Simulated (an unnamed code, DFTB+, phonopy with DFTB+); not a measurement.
## CsNa (Pm-3m): a ladder of cost for phonons

Wanted: phonons of CsNa (Pm-3m) from tight binding beside DFT, with their cost.

Calculated with the unnamed code; DFT PBE, scalar-relativistic, plane waves, PAW (first level).

The structure was built from a prototype and need not be the compound's stable phase.

### Step 1. Starting point

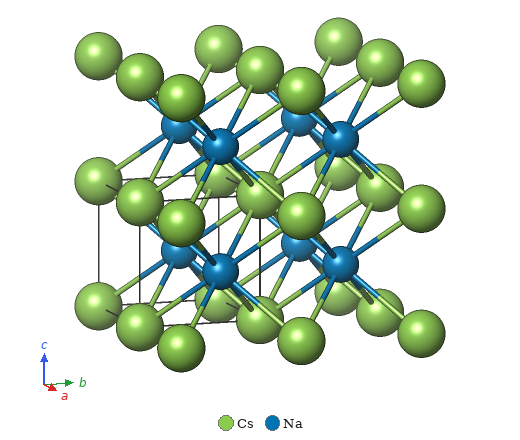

The starting structure, seen slightly off an axis (caesium green, sodium blue). 2×2×2 cells are drawn. Some periodic images of atoms are drawn too.

### Step 2. A first look

A cheap run with smearing and empty bands tells whether the crystal has a gap, which sets the smearing width and the k meshes later on.

Contents of input.yaml:

```yaml
crystal:
  lattice:
    - [4.49449, 0.0, 0.0]
    - [0.0, 4.49449, 0.0]
    - [0.0, 0.0, 4.49449]
  atoms:
    - { symbol: Cs, position: [0.0, 0.0, 0.0] }
    - { symbol: Na, position: [0.5, 0.5, 0.5] }
kpoints:
  mp_grid: { grid: [4, 4, 4] }
hamiltonian:
  xc: pbe
scf:
  occupations: { method: gaussian, width: 0.1 }
output:
  forces: true
  stress: true
  eigenvalues: true
```

Started as:

```bash
dft run input.yaml --threads 2 --pin off --max-ram 5120MiB --backend cpu --events-out ev --progress --plain --runs-dir out
```

Numbers of over 12 decimals in the logs are rounded to 6 here.

The program printed:

```text
Engine: dft, x86_64-unknown-linux-gnu
Pseudopotentials: kind: paw
Pseudopotential: Cs, paw, valence charge 9, recommended cutoff 420 eV (normal), Cs.paw
Pseudopotential: Na, paw, valence charge 9, recommended cutoff 420 eV (normal), Na.paw
Functional definition: PBE
  parameter kappa = 0.804
  parameter beta = 0.066725
  exchange = pbe_x(kappa = kappa, mu = beta*pi^2/3)
  correlation = pbe_c(beta = beta)
Crystal: 2 atoms, lattice volume = 90.791 Å³
Basis set: ecut = 420 eV, 1791 PW (Γ), exchange–correlation on 64×64×64 points (8 copies of the dense FFT grid, shifted against one another)
Bands: 13, of which v1, the nominal top of the filled ones, is band 9 counted from 1 (8 counted from 0)
Symmetry: 48 space group operations
Space group: Pm-3m (ITA 221), of the structure as read, at distance tolerance 4.5e-5 Å
k-points: 10 of 64
Non-local potential: Cs, projectors of the file, l = 0: 3, l = 1: 2, l = 2: 2, l = 3: 2
[...]
E_aug_tail   = -0.000038  (compensation charges beyond the density's cutoff)
  E_ewald      = -944.422480
  E_smearing   = -0.004684  (= −TS)
  E_closure    = -0.000000  (closes the sum)
  Σ components = -7156.745341   (vs F -7156.745341, Δ=0.00e0)
--- Forces (eV/Å), atoms counted from 1 ---
  atom   1  Cs    -0.00000000     0.00000000    -0.00000000
  atom   2  Na     0.00000000     0.00000000     0.00000000
  max |Σ_I F_I| component: 9.60e-30 eV/Å
--- Stress (GPa, compression-positive) ---
        2.982939       0.000000      -0.000000
        0.000000       2.982939       0.000000
        0.000000       0.000000       2.982939
  P = ⅓ Tr σ = 2.9829 GPa (29.829 kbar)
--- Band table (eV; the first three rows and the last of 10) ---
  k-point 0: bands = [... 5 lower, -5.2732, -5.2732, -5.2732, 2.1104, 5.9148, 5.9148, 9.6973, 9.6973]
  k-point 1: bands = [... 5 lower, -5.5296, -5.2502, -5.2502, 2.7814, 5.8280, 6.2440, 8.2521, 8.2521]
  k-point 2: bands = [... 5 lower, -5.7627, -5.2269, -5.2269, 4.0980, 4.5612, 6.7460, 7.6201, 7.6201]
  k-point 9: bands = [... 5 lower, -5.6023, -5.6023, -5.6023, 5.0112, 5.0112, 5.0112, 7.1820, 9.5730]
[key lines of the parts left out:]
SCF converged after 7 iterations
Free energy (F): -7156.745341 eV
Fermi energy:    4.555229 eV
```

Elapsed: 4.7 s, on 2 threads of Intel Xeon Platinum 8259CL at 2.50GHz (Skylake/Cascade Lake), shared host; peak memory 0.37 GiB; 5.1 s of CPU time.

Worked out from the results:

- pressure: 2.983 GPa
- volume per atom: 45.40 Å³
- gap on the k-mesh: 0 eV

No gap opens on this mesh, so smearing is kept; the start stands at 3.0 GPa.

### Step 3. Relaxing the cell and atoms

Harmonic phonons need atoms free of forces, and the cell at zero pressure is wanted, so the reference level first brings cell and atoms to rest.

input.yaml, the sections that differ from step 2:

```yaml
kpoints:
  mp_grid: { grid: [8, 8, 8] }
relax:
  adjacent_minimum: "off"
  f_tol: 0.005
  max_steps: 80
  cell: { stress_tol: 0.05 }
# crystal, hamiltonian, scf, output: as in step 2
```

The program printed:

```text
[...]
Crystal: 2 atoms, lattice volume = 90.791 Å³
Basis set: ecut = 420 eV, 1791 PW (Γ), exchange–correlation on 64×64×64 points (8 copies of the dense FFT grid, shifted against one another)
Bands: 13, of which v1, the nominal top of the filled ones, is band 9 counted from 1 (8 counted from 0)
Symmetry: 48 space group operations
[...]
k-points: 35 of 512
[...]
SCF iter   1: F=—  HF=-7156.787627 eV  |F-HF|=—  |Δ(HF+E_count)|=         —  Δρ=2.07e-3  dr2=1.18e-2  ethr=1.77e-3  ⟨swp⟩=6.1  Hψ=2796  notcnv=0
[...]
SCF iter   7: F=-7156.784925 eV  HF=-7156.784925 eV  |F-HF|=9.99e-9  |Δ(HF+E_count)|=   1.66e-7  Δρ=3.29e-6  dr2=1.25e-8  ethr=5.56e-10  ⟨swp⟩=6.0  Hψ=2158  notcnv=0
SCF 1 converged in 7 iterations: F = -7156.784925 eV  dr2 = 1.25e-8
[...]
relax step   1: F+E_penalty+E_count = -7156.78492539 eV  Δ(F+E_penalty+E_count) = +0.000e0 eV  max|allowed force component| = 2.754e-28 eV/Å  Δτ_max = 0.0000 Å  P = +3.189 GPa  Ω = 90.791 Å³  (7 SCF iters, dr2 threshold 1.00e-7 eV, accepted)
[...]
relax step   2: F+E_penalty+E_count = -7156.92330117 eV  Δ(F+E_penalty+E_count) = -1.384e-1 eV  max|allowed force component| = 8.858e-30 eV/Å  Δτ_max = 0.0000 Å  P = +2.204 GPa  Ω = 99.082 Å³  energy of the carried Pulay correction = -5.861e-5 eV  (5 SCF iters, dr2 threshold 2.00e-7 eV, accepted)
[...]
relax step   4: F+E_penalty+E_count = -7157.12159387 eV  Δ(F+E_penalty+E_count) = -5.513e-2 eV  max|allowed force component| = 3.354e-29 eV/Å  Δτ_max = 0.0000 Å  P = +0.140 GPa  Ω = 129.964 Å³  energy of the carried Pulay correction = -2.385e-4 eV  (6 SCF iters, dr2 threshold 2.00e-7 eV, accepted)
[...]
relax step   6: F+E_penalty+E_count = -7157.13731226 eV  Δ(F+E_penalty+E_count) = -1.440e-2 eV  max|allowed force component| = 9.409e-30 eV/Å  Δτ_max = 0.0000 Å  P = +0.211 GPa  Ω = 133.009 Å³  stress off target by 2.11e-1 GPa  SCF on the basis re-selected at this cell (its energy is not comparable with the rows above)  (9 SCF iters)
[...]
relax step   8: F+E_penalty+E_count = -7157.14215777 eV  Δ(F+E_penalty+E_count) = -6.506e-4 eV  max|allowed force component| = 2.531e-29 eV/Å  Δτ_max = 0.0000 Å  P = +0.014 GPa  Ω = 140.231 Å³  energy of the carried Pulay correction = -5.728e-5 eV  (6 SCF iters, dr2 threshold 1.43e-8 eV, accepted)
[...]
relax step   9: F+E_penalty+E_count = -7157.14217582 eV  Δ(F+E_penalty+E_count) = -1.806e-5 eV  max|allowed force component| = 1.670e-29 eV/Å  Δτ_max = 0.0000 Å  P = +0.013 GPa  Ω = 140.231 Å³  stress off target by 1.29e-2 GPa  SCF on the basis re-selected at this cell (its energy is not comparable with the rows above)  (8 SCF iters)
[...]
SCF converged after 8 iterations
Free energy (F): -7157.142176 eV
[...]
Internal energy: -7157.137392 eV  (E = F + TS)
E sigma→0 (E₀):  -7157.139784 eV
Entropy (-TS):   -0.004784 eV (-2.392 meV/atom)
Fermi energy:    2.227564 eV
[...]
--- Stress (GPa, compression-positive) ---
        0.012864       0.000000      -0.000000
        0.000000       0.012864      -0.000000
       -0.000000      -0.000000       0.012864
  P = ⅓ Tr σ = 0.0129 GPa (0.129 kbar)
--- Band table (eV; the first three rows and the last of 35) ---
  k-point 0: bands = [... 5 lower, -7.9617, -7.9617, -7.9617, 0.1449, 3.7688, 3.7688, 5.8840, 5.8840]
  k-point 1: bands = [... 5 lower, -7.9807, -7.9601, -7.9601, 0.2575, 3.6622, 3.8326, 5.5990, 5.5990]
  k-point 2: bands = [... 5 lower, -8.0258, -7.9561, -7.9561, 0.5817, 3.1928, 4.0108, 5.2046, 5.2046]
  k-point 34: bands = [... 5 lower, -8.0534, -8.0534, -8.0534, 2.9244, 2.9244, 2.9244, 3.8037, 5.4858]
--- Relaxed structure (7 steps of the walk, 7 accepted, 2 SCFs on fresh bases) ---
  F+E_penalty+E_count = -7157.14217582 eV   max|allowed force component| = 1.670e-29 eV/Å   (the final SCF, on the basis selected at the relaxed cell)
  cell:  # Å, volume = 140.2313 Å³
    - [5.195352, 0, 0]
    - [0, 5.195352, 0]
    - [0, 0, 5.195352]
  atoms:
    - { symbol: Cs, position: [0, 0, 0] }
    - { symbol: Na, position: [0.500000, 0.500000, 0.500000] }
```

It took 14 s on 2 threads; peak memory 0.49 GiB; 28 s of CPU time.

The steps of the relaxation:

```tsv
step	energy less that of the first step (eV)	largest force component (eV/Å)	pressure (GPa)	volume (Å³)
1	0.0000	0.0000	3.19	90.79
2	-0.1384	0.0000	2.20	99.08
3	-0.2815	0.0000	1.00	113.83
4	-0.3367	0.0000	0.14	129.96
5	-0.3380	0.0000	0.00	133.01
6*	-0.3524	0.0000	0.21	133.01
7	-0.3566	0.0000	0.08	137.80
8	-0.3572	0.0000	0.01	140.23
9*	-0.3573	0.0000	0.01	140.23
```

Relaxation steps marked * repeat the geometry before them on a plane-wave basis chosen anew for their cell, so energy and pressure can jump there.

The run keeps the 48 symmetry operations that it works with, so distortions that break them were not tested.

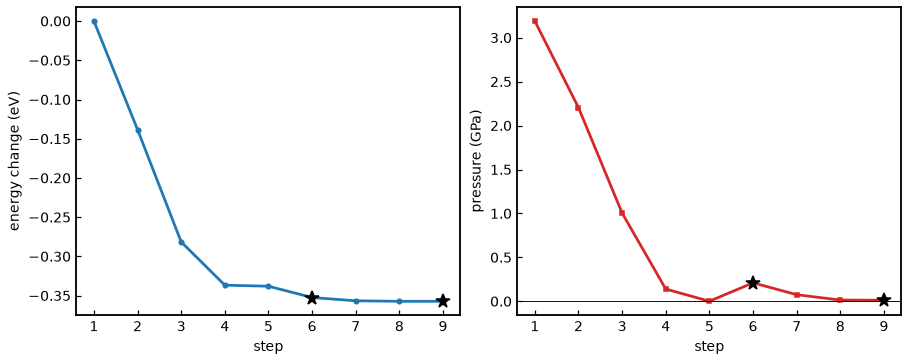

Energy and pressure along the relaxation. Stars mark steps on a basis chosen anew.

```tsv
cell as run	before	after	change
a (Å)	4.494	5.195	+15.6 %
b (Å)	4.494	5.195	+15.6 %
c (Å)	4.494	5.195	+15.6 %
volume (Å³/atom)	45.40	70.12	+54.5 %
```

The relaxed structure:

```xyz
2
Lattice="5.1954 0.0000 0.0000 0.0000 5.1954 0.0000 0.0000 0.0000 5.1954" Properties=species:S:1:pos:R:3 pbc="T T T"
Cs    0.0000    0.0000    0.0000
Na    2.5977    2.5977    2.5977
```

Worked out from the results:

| Item | Value |
| --- | --- |
| pressure | 0.01286 GPa |
| volume per atom | 70.12 Å³ |

### Step 4. Relaxation

The search is taken up again from its last cell.

input.yaml, the sections that differ from step 3:

```yaml
crystal:
  lattice:
    - [5.1953517559, 0.0, 0.0]
    - [0.0, 5.1953517559, 0.0]
    - [0.0, 0.0, 5.1953517559]
  atoms:
    - { symbol: Cs, position: [0.0, 0.0, 0.0] }
    - { symbol: Na, position: [0.5, 0.5, 0.5] }
output:
  forces: true
  stress: true
  eigenvalues: true
  write_density: true
  write_potential: true
  elf: true
  volumetric_format: npy
# kpoints, hamiltonian, scf, relax: as in step 3
```

The program printed:

```text
[...]
Crystal: 2 atoms, lattice volume = 140.231 Å³
Basis set: ecut = 420 eV, 2777 PW (Γ), exchange–correlation on 72×72×72 points (8 copies of the dense FFT grid, shifted against one another)
Bands: 13, of which v1, the nominal top of the filled ones, is band 9 counted from 1 (8 counted from 0)
Symmetry: 48 space group operations
[...]
k-points: 35 of 512
[...]
SCF iter   1: F=—  HF=-7157.149573 eV  |F-HF|=—  |Δ(HF+E_count)|=         —  Δρ=1.82e-3  dr2=2.26e-2  ethr=1.77e-3  ⟨swp⟩=6.3  Hψ=2879  notcnv=0
[...]
SCF iter   7: F=-7157.142176 eV  HF=-7157.142176 eV  |F-HF|=4.82e-9  |Δ(HF+E_count)|=   2.51e-7  Δρ=4.50e-6  dr2=3.34e-8  ethr=5.56e-10  ⟨swp⟩=7.5  Hψ=3363  notcnv=0
SCF 1 converged in 7 iterations: F = -7157.142176 eV  dr2 = 3.34e-8
[...]
relax step   1: F+E_penalty+E_count = -7157.14217582 eV  Δ(F+E_penalty+E_count) = +0.000e0 eV  max|allowed force component| = 1.053e-29 eV/Å  Δτ_max = 0.0000 Å  P = +0.013 GPa  Ω = 140.231 Å³  (7 SCF iters, dr2 threshold 1.00e-7 eV, accepted)
[...]
SCF 2 converged in 5 iterations: F = -7157.142176 eV  dr2 = 3.47e-12
relax step   2: F+E_penalty+E_count = -7157.14217582 eV  Δ(F+E_penalty+E_count) = -6.426e-9 eV  max|allowed force component| = 1.790e-29 eV/Å  Δτ_max = 0.0000 Å  P = +0.013 GPa  Ω = 140.231 Å³  stress off target by 1.29e-2 GPa  SCF on the basis re-selected at this cell (its energy is not comparable with the rows above)  (5 SCF iters)
[...]
SCF converged after 5 iterations
Free energy (F): -7157.142176 eV
[...]
Internal energy: -7157.137392 eV  (E = F + TS)
E sigma→0 (E₀):  -7157.139784 eV
Entropy (-TS):   -0.004784 eV (-2.392 meV/atom)
Fermi energy:    2.227563 eV
[...]
--- Stress (GPa, compression-positive) ---
        0.012864      -0.000000       0.000000
       -0.000000       0.012864       0.000000
       -0.000000       0.000000       0.012864
  P = ⅓ Tr σ = 0.0129 GPa (0.129 kbar)
--- Band table (eV; the first three rows and the last of 35) ---
  k-point 0: bands = [... 5 lower, -7.9617, -7.9617, -7.9617, 0.1449, 3.7688, 3.7688, 5.8840, 5.8840]
  k-point 1: bands = [... 5 lower, -7.9807, -7.9601, -7.9601, 0.2575, 3.6622, 3.8326, 5.5990, 5.5990]
  k-point 2: bands = [... 5 lower, -8.0258, -7.9561, -7.9561, 0.5817, 3.1928, 4.0108, 5.2046, 5.2046]
  k-point 34: bands = [... 5 lower, -8.0534, -8.0534, -8.0534, 2.9244, 2.9244, 2.9244, 3.8037, 5.4858]
--- Relaxed structure (1 steps of the walk, 1 accepted, 1 SCFs on fresh bases) ---
[...]
cell:  # Å, volume = 140.2313 Å³
    - [5.1953517559, 0.0, 0.0]
    - [0.0, 5.1953517559, 0.0]
    - [0.0, 0.0, 5.1953517559]
  atoms:
    - { symbol: Cs, position: [0.0, 0.0, 0.0] }
    - { symbol: Na, position: [0.5, 0.5, 0.5] }
```

Run time: 8.4 s. Hardware: 2 threads; peak memory 0.45 GiB; 12 s of CPU time.

Little changed from the start: no atom moved by 0.005 Å and no cell edge by 0.1 %.

### Step 5. Tight relaxation

Linear response wants forces and stress near zero, so the relaxation is tightened. Mesh or smearing change with it, which can move the cell a little.

input.yaml, the sections that differ from step 4:

```yaml
scf:
  occupations: { method: methfessel_paxton, width: 0.15 }
output:
  forces: true
  stress: true
  eigenvalues: true
relax:
  adjacent_minimum: "off"
  f_tol: 0.001
  max_steps: 60
  cell: { stress_tol: 0.01 }
# crystal, kpoints, hamiltonian: as in step 4
```

The program printed:

```text
[...]
Crystal: 2 atoms, lattice volume = 140.231 Å³
Basis set: ecut = 420 eV, 2777 PW (Γ), exchange–correlation on 72×72×72 points (8 copies of the dense FFT grid, shifted against one another)
Bands: 13, of which v1, the nominal top of the filled ones, is band 9 counted from 1 (8 counted from 0)
Symmetry: 48 space group operations
[...]
k-points: 35 of 512
[...]
SCF iter   1: F=—  HF=-7157.147360 eV  |F-HF|=—  |Δ(HF+E_count)|=         —  Δρ=1.83e-3  dr2=2.29e-2  ethr=1.77e-3  ⟨swp⟩=6.4  Hψ=2849  notcnv=0
[...]
SCF iter   7: F=-7157.139845 eV  HF=-7157.139845 eV  |F-HF|=5.16e-9  |Δ(HF+E_count)|=   2.64e-7  S|Δr|=    0.00e0  Δρ=4.49e-6  dr2=3.33e-8  ethr=5.56e-10  ⟨swp⟩=4.0  Hψ=2411  notcnv=0
SCF 1 converged in 7 iterations: F = -7157.139845 eV  dr2 = 3.33e-8
[...]
relax step   1: F+E_penalty+E_count = -7157.13984521 eV  Δ(F+E_penalty+E_count) = +0.000e0 eV  max|allowed force component| = 2.435e-29 eV/Å  Δτ_max = 0.0000 Å  P = +0.010 GPa  Ω = 140.231 Å³  (7 SCF iters, dr2 threshold 1.00e-7 eV, accepted)
[...]
relax step   2: F+E_penalty+E_count = -7157.13984784 eV  Δ(F+E_penalty+E_count) = -2.633e-6 eV  max|allowed force component| = 3.151e-30 eV/Å  Δτ_max = 0.0000 Å  P = +0.009 GPa  Ω = 140.278 Å³  energy of the carried Pulay correction = -1.926e-7 eV  (4 SCF iters, dr2 threshold 2.65e-10 eV, accepted)
[...]
relax step   4: F+E_penalty+E_count = -7157.13985907 eV  Δ(F+E_penalty+E_count) = -1.881e-6 eV  max|allowed force component| = 2.100e-29 eV/Å  Δτ_max = 0.0000 Å  P = -0.000 GPa  Ω = 140.663 Å³  stress off target by 1.23e-4 GPa  SCF on the basis re-selected at this cell (its energy is not comparable with the rows above)  (8 SCF iters)
[...]
SCF converged after 8 iterations
Stability not checked: this state was not tested for a lower state beside it, because cold or Methfessel-Paxton smearing, or corrected tetrahedra, fill the levels in a way that the test cannot read (fill_not_monotonic; see scf.lower_state_search)
Free energy (F): -7157.139859 eV
[...]
Internal energy: -7157.140423 eV  (E = F + TS)
E sigma→0 (E₀):  -7157.140000 eV
Entropy (-TS):   0.000564 eV (0.282 meV/atom)
Fermi energy:    2.212635 eV
Step filling:    the computed levels leave a gap of 0.0000 eV = 0.0 smearing widths at the electron count; against every level under it full and every level over it empty, smearing changes F+E_penalty+E_count by -0.604 meV and its σ→0 estimate by -0.746 meV
[...]
--- Stress (GPa, compression-positive) ---
       -0.000123      -0.000000       0.000000
       -0.000000      -0.000123      -0.000000
        0.000000      -0.000000      -0.000123
  P = ⅓ Tr σ = -0.0001 GPa (-0.001 kbar)
--- Band table (eV; the first three rows and the last of 35) ---
  k-point 0: bands = [... 5 lower, -7.9791, -7.9791, -7.9791, 0.1352, 3.7562, 3.7562, 5.8625, 5.8625]
  k-point 1: bands = [... 5 lower, -7.9979, -7.9774, -7.9774, 0.2475, 3.6489, 3.8199, 5.5793, 5.5793]
  k-point 2: bands = [... 5 lower, -8.0425, -7.9735, -7.9735, 0.5708, 3.1781, 3.9976, 5.1867, 5.1867]
  k-point 34: bands = [... 5 lower, -8.0699, -8.0699, -8.0699, 2.9125, 2.9125, 2.9125, 3.7850, 5.4636]
--- Relaxed structure (3 steps of the walk, 3 accepted, 1 SCFs on fresh bases) ---
[...]
cell:  # Å, volume = 140.6629 Å³
    - [5.200677, 0.0, 0]
    - [0.0, 5.200677, 0]
    - [0, 0, 5.200677]
  atoms:
    - { symbol: Cs, position: [0, 0, 0] }
    - { symbol: Na, position: [0.500000, 0.500000, 0.500000] }
```

The job ended after 8.7 s (2 threads; peak memory 0.48 GiB).

Step by step:

```tsv
step	energy less that of the first step (eV)	largest force component (eV/Å)	pressure (GPa)	volume (Å³)
1	0.0000	0.0000	0.01	140.23
2	0.0000	0.0000	0.01	140.28
3	0.0000	0.0000	0.00	140.66
4*	0.0000	0.0000	0.00	140.66
```

Relaxation steps marked * repeat the geometry before them on a plane-wave basis chosen anew for their cell, so energy and pressure can jump there.

Forces are held to the 48 operations that the run works with; a distortion that breaks them can't arise in this run.

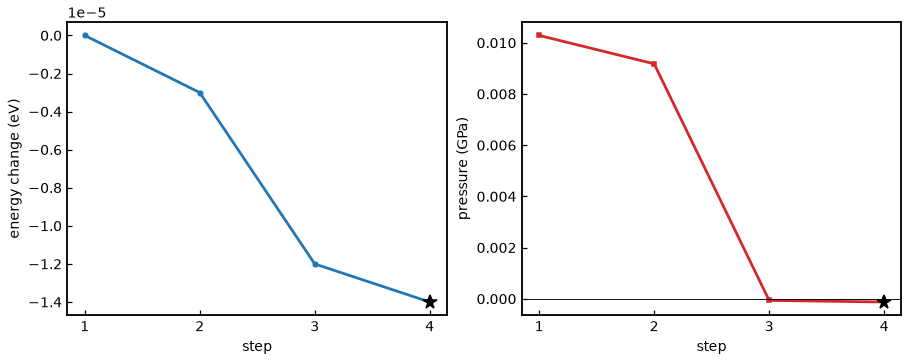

Energy and pressure along the relaxation. Stars mark steps on a basis chosen anew.

```tsv
conventional cell, symmetrised	before	after	change
a (Å)	5.195	5.201	+0.1 %
b (Å)	5.195	5.201	+0.1 %
c (Å)	5.195	5.201	+0.1 %
volume (Å³/atom)	70.12	70.33	+0.3 %
```

The relaxed structure:

```xyz
2
Lattice="5.2007 0.0000 0.0000 0.0000 5.2007 0.0000 0.0000 0.0000 5.2007" Properties=species:S:1:pos:R:3 pbc="T T T"
Cs    0.0000    0.0000    0.0000
Na    2.6003    2.6003    2.6003
```

Numbers from this step:

| Item | Value |
| --- | --- |
| pressure | -1.23e-4 GPa |
| volume per atom | 70.33 Å³ |

The pressure is down to 1.2e-4 GPa, small enough for phonons.

[end of part 1 of 3]

[Host names and launcher messages were left out of these logs when they were recorded.]

[Logs are printed without paths, hosts, clocks, repeated set-up lines and the standing remarks that a program may print on its own settings, such as how far it seeks lower states.]

[Hosts, paths, dates, database ids (printed as entryN), source tags and the programs' standing remarks are cut or masked in the printed files.]
